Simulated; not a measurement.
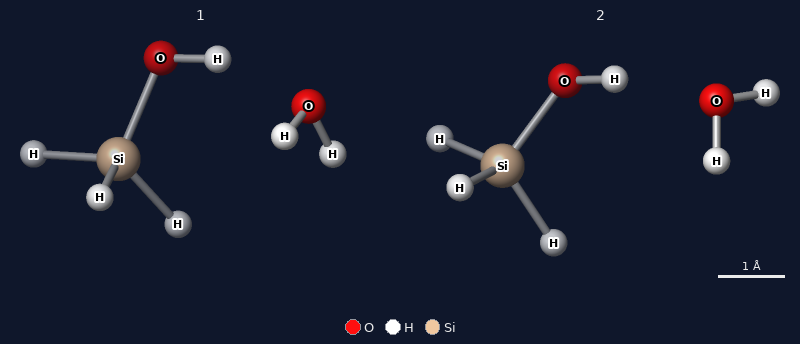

Two geometries of SiH6O2 (coarse preliminary run), drawn at one scale. One is the start of a relaxation, the other its converged end. Style: ball-and-stick. Shown at a tilt.

Theory: RKS PBE-D4/def2-SVP. Set-up: force threshold 0.03 eV/Å; at most 250 steps.

> Which geometry has the lower energy?

Structure 1 is the relaxed one. The largest move after the best rigid fit is that of an H atom, 1.07 Å. Largest moves by element: H 1.07 Å, O 0.35 Å, Si 0.27 Å. Among the contacts that change: O–Si 1.614 → 1.669 Å, H–Si 1.466 → 1.515 Å, H–Si 1.455 → 1.499 Å, H–O 0.967 → 0.990 Å. Among the angles between lasting bonds that change: Si–O–H 122.4° → 110.0°, O–Si–H 102.9° → 107.8°, H–O–H 107.5° → 103.4°. Over 15 accepted moves (18 points after the start) the energy falls by 0.224 eV. Largest force component: 1.4 eV/Å at the start, 0.015 eV/Å at the end. The line search rejected the trial steps at points 3, 10, 13 of the run. The forces were under the threshold at step 11, but the run went on from there.

Time and hardware: the run behind this (9 atoms in its input) needed 11 s of wall time on 4 threads of Arm Neoverse V1. Launch command: `dft run in.yaml --threads 4 --pin off --events-out ev --progress --plain --max-ram 9574MiB`. The host was shared with other jobs. The program was a development build.
